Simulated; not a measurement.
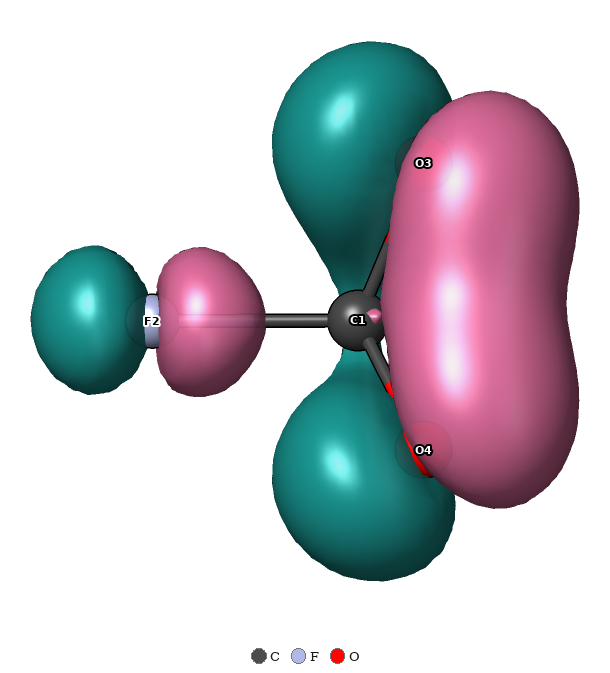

*CFO$_{2}$ (SMILES O=C([O-])F) (charge −1, triplet). The HOMO−1 (β) at ±0.15 Å⁻³ᐟ² (teal and pink are the two phases), seen at a tilt.*

Geometry: B3LYP-D3(BJ)/def2-SVPD; the highest occupied orbital lies above zero, a sign that basis and functional describe the outermost electron poorly.

These are results of an electronic-structure code, isolated molecule in a Gaussian basis; Kohn-Sham density functional theory, functional PBE0, not measurements.

Q: Describe this orbital and give its energy.

A: Its weight (Hirshfeld) is mainly on O4 (about 35 %), O3 (about 35 %), F2 (about 15 %) and C1 (about 10 %); largely a combination of lone pairs on O4, O3 and F2. Its energy is −2.91 eV.

Time and hardware: the run behind this (4 atoms in its input) took 11 s of wall time on 2 threads of AMD EPYC (Zen 3). The host was shared with other jobs. The program was a development build.
